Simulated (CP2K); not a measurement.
# C2H4AlCl (SMILES C=[CH][AlH][Cl]) at GFN1-xTB

What is the vertical singlet–triplet gap of C2H4AlCl at GFN1-xTB? 

The results are computed with CP2K 2026.2.

### 1 The system as given

C2H4AlCl has 8 atoms, charge 0, and is taken as a singlet. As SMILES, `C=[CH][AlH][Cl]`. The shape is that of a PBE0-D4/def2-TZVP optimisation. This is one conformer, not always the lowest.

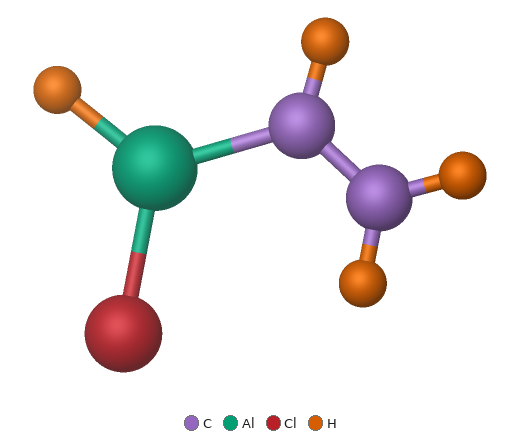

Viewed from a chosen angle; carbon purple, aluminium teal, chlorine red, hydrogen orange.

### 2 A single-point energy at GFN1-xTB

mol.inp

```
&GLOBAL
  PROJECT_NAME mol
  RUN_TYPE ENERGY
  PRINT_LEVEL MEDIUM
&END GLOBAL
&FORCE_EVAL
  METHOD QS
  &DFT
    CHARGE 0
    MULTIPLICITY 1
    &QS
      METHOD XTB
      EPS_DEFAULT 1.0E-10
      &XTB
        GFN_TYPE 1
        CHECK_ATOMIC_CHARGES F
      &END XTB
    &END QS
    &POISSON
      PERIODIC NONE
      POISSON_SOLVER ANALYTIC
    &END POISSON
    &SCF
      SCF_GUESS ATOMIC
      EPS_SCF 1.0E-06
      MAX_SCF 80
      ADDED_MOS 8
      &DIAGONALIZATION
        ALGORITHM STANDARD
      &END DIAGONALIZATION
      &MIXING
        METHOD DIRECT_P_MIXING
        ALPHA 0.4
      &END MIXING
      &SMEAR ON
        METHOD FERMI_DIRAC
        ELECTRONIC_TEMPERATURE [K] 300
      &END SMEAR
    &END SCF
    &PRINT
      &MOMENTS
        PERIODIC F
        REFERENCE COM
        MAX_MOMENT 1
      &END MOMENTS
      &MO ON
        ENERGIES T
        OCCUPATION_NUMBERS T
        NDIGITS 6
        &EACH
          QS_SCF 0
        &END EACH
        ADD_LAST NUMERIC
      &END MO
      &HIRSHFELD OFF
      &END HIRSHFELD
    &END PRINT
  &END DFT
  &SUBSYS
    &CELL
      ABC [angstrom] 18.5 20.9 18
      PERIODIC NONE
    &END CELL
    &COORD
      C     -0.360500     1.303800    -0.310600
      C      0.455600     0.478900     0.350300
      Al     0.279600    -1.437300     0.212700
      Cl    -1.264200    -2.156100    -1.022900
      H     -1.156200     0.930300    -0.951000
      H     -0.276800     2.387000    -0.246600
      H      1.226800     0.936000     0.970800
      H      1.187800    -2.499800     0.941600
    &END COORD
    &TOPOLOGY
      &CENTER_COORDINATES
      &END CENTER_COORDINATES
    &END TOPOLOGY
  &END SUBSYS
&END FORCE_EVAL
```

On the command line:

```console
OMP_NUM_THREADS=1 cp2k.psmp mol.inp > mol.out
```

The log of the run (excerpt; [...] marks lines left out):

```text
CP2K| version string:                                       CP2K version 2026.2
[...]
 GLOBAL| Method name                                                        CP2K
[...]
 GLOBAL| Run type                                                         ENERGY
[...]
                             - Atoms:                                          8
[...]
                             - Spherical basis functions:                     34
[...]
 Number of electrons:                                                         22
[...]
     1 P_Mix/Diag. 0.40E+00    0.0     0.31397126       -11.9359035181 -1.19E+01
[...]
    11 DIIS/Diag.  0.16E-06    0.0     0.00000022       -11.9446636043 -3.31E-12
  *** SCF run converged in    11 steps ***
[...]
  Fermi energy:                                                -0.30278354944009
[...]
 TB_DIPOLE| Moment [Debye]          0.80645931       1.32731205       0.64264344
 TB_DIPOLE| Derivative [a.u.]       0.00000000       0.00000000       0.00000000
[...]
 ENERGY| Total FORCE_EVAL ( QS ) energy [hartree]            -11.944663604310197
[...]
```

It took 0.9 s on 1 thread of Intel Xeon 6975P-C (Granite Rapids), shared host; peak memory 0.25 GiB.

### 3 The triplet, same level

molecule.inp

```
&global
 project molecule
 run_type ENERGY
 print_level MEDIUM
&end global
&force_eval
 method QS
 &dft
  multiplicity 3
  spin_polarized T
  &qs
   method XTB
   eps_default 1.0E-10
   &xtb
    gfn_type 1
    check_atomic_charges F
   &end xtb
  &end qs
  &poisson
   periodic NONE
   poisson_solver ANALYTIC
  &end poisson
  &scf
   scf_guess ATOMIC
   eps_scf 1.0E-06
   max_scf 40
   &ot
    minimizer CG
    preconditioner FULL_SINGLE_INVERSE
   &end ot
   &outer_scf
    eps_scf 1.0E-06
    max_scf 10
   &end outer_scf
  &end scf
  &print
   &moments
    periodic F
    reference COM
    max_moment 1
   &end moments
   &mo_cubes
    nlumo 3
    nhomo -1
    write_cube F
   &end mo_cubes
   &hirshfeld OFF
   &end hirshfeld
  &end print
 &end dft
 &subsys
  &cell
   abc 18.5 20.9 18
   periodic NONE
  &end cell
  &coord
   C     -0.360500     1.303800    -0.310600
   C      0.455600     0.478900     0.350300
   Al     0.279600    -1.437300     0.212700
   Cl    -1.264200    -2.156100    -1.022900
   H     -1.156200     0.930300    -0.951000
   H     -0.276800     2.387000    -0.246600
   H      1.226800     0.936000     0.970800
   H      1.187800    -2.499800     0.941600
  &end coord
  &topology
   &center_coordinates
   &end center_coordinates
  &end topology
 &end subsys
&end force_eval
```

On the command line:

```console
OMP_NUM_THREADS=1 cp2k.psmp -i molecule.inp > molecule.out 2>&1
```

The log of the run (excerpt; [...] marks lines left out):

```text
CP2K| version string:                                       CP2K version 2026.2
[...]
 GLOBAL| Method name                                                        CP2K
[...]
 GLOBAL| Run type                                                         ENERGY
[...]
                             - Atoms:                                          8
[...]
                             - Spherical basis functions:                     34
[...]
 Number of electrons:                                                         12
[...]
     1 OT CG       0.80E-01    0.0     0.02318487       -11.7484637373 -1.17E+01
[...]
    22 OT CG       0.19E+00    0.0     0.00000058       -11.7710229487 -9.11E-11
  *** SCF run converged in    22 steps ***
[...]
 TB_DIPOLE| Moment [Debye]          1.17007708      -0.23051483       0.93988305
 TB_DIPOLE| Derivative [a.u.]       0.00000000       0.00000000       0.00000000
[...]
 ENERGY| Total FORCE_EVAL ( QS ) energy [hartree]            -11.771022948655753
[...]
```

Run time: 1.2 s. Hardware: 1 thread of Intel Xeon 6975P-C (Granite Rapids), shared host; peak memory 0.25 GiB.

### 4 What came out

Level: GFN1-xTB.

| quantity | value |
| --- | --- |
| singlet: total energy | -11.94466 Eh |
| singlet: dipole moment (from atomic charges alone) | 1.68 D |
| singlet: HOMO energy | -11.78 eV |
| singlet: LUMO energy | -7.34 eV |
| singlet: HOMO–LUMO gap | 4.44 eV |
| singlet: dispersion energy | -6.68 kJ/mol |
| triplet: total energy | -11.77102 Eh |
| triplet: dipole moment (from atomic charges alone) | 1.52 D |
| triplet: HOMO energy (highest over α and β) | -6.59 eV |
| triplet: dispersion energy | -6.68 kJ/mol |
| vertical energy of the triplet above the singlet | 4.725 eV |

The method runs without spin polarisation, so open shells lack the exchange term that lowers high spin: such gaps come out too high and can have the wrong sign. At this shape the triplet lies 4.73 eV (109 kcal/mol) above the singlet. Mulliken charges (triplet) run from -0.22 on C1 to +0.33 on Al3.
